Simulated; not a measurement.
# Single-point calculation of NO (charge +1)

The run: single-point calculation of NO, charge +1. Method and program: CAM-B3LYP/def2-TZVPP, RKS.

The geometry was optimised with wB97X-V/def2-SVP.

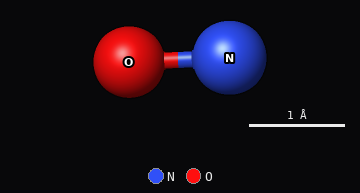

Fig. 1: The structure as given in the input (ball-and-stick view, seen at a tilt). Bond lengths as drawn: N–O 1.06 Å.

Input file
```yaml
crystal:
  periodic: [false, false, false]
  atoms:
    - {symbol: "N", position_ang: [-0.450682, 0.164973, -0.227373]}
    - {symbol: O, position_ang: [0.450682, -0.164973, 0.227373]}
basis:
  gaussian:
    orbitals: def2-TZVPP
total_charge: 1
hamiltonian:
  xc: {name: CAM-B3LYP}
```

Hardware: 1 thread of Arm Neoverse V1, 112 GiB of memory available, shared host.

Launch command:
```bash
dft run molecule.yaml --threads 1 --pin off --max-ram 3480MiB --events-out events.jsonl --progress --plain --runs-dir runs
```

What the program printed
```
Functional definition: CAM-B3LYP
  name "CAM-B3LYP"
  parameter alpha = 0.19
  parameter beta = 0.46
  parameter omega = 0.33/bohr
  parameter ac = 0.81
  exchange = (1 - alpha - beta)*b88_x + beta*b88_x_sr(omega) + alpha*exact_x + beta*exact_x_lr(omega)
  correlation = (1 - ac)*vwn5_c + ac*lyp_c
306 factors; their error is unknown
69 factors; integrals over basis functions are off by at most 3.9e-5 eV
mean field evaluation 1: about -3521.5360 eV, gradient 5.2e1 eV
mean field evaluation 2: about -3513.7325 eV, gradient 8.8e1 eV
mean field evaluation 4: about -3525.1595 eV, gradient 7.2e-1 eV
mean field evaluation 8: about -3525.1735 eV, gradient 2.4e-1 eV
mean field -3525.17353946 eV, -129.5477381266 hartree, gradient 1.1e-5 eV, S^2 0.000000; 0 other end points of the search recorded, 0 dependent functions left out
reference -3525.17359082 eV, -129.5477400142 hartree; 7, 7 occupied and 55, 55 virtual orbitals, 306 factors
Total energy: -3525.17359082 eV, -129.5477400142 hartree
```

Results in brief

| quantity | value |
| --- | --- |
| outcome | converged |
| total energy | −129.547740 hartree |
| basis functions | 62 |
| SCF solution under orbital rotations | stable |
| peak memory | 0.083 GiB |

Cost: the run behind this (2 atoms in its input) took 0.5 s of wall time on one thread of Arm Neoverse V1. The machine was shared, and the program was a development build.
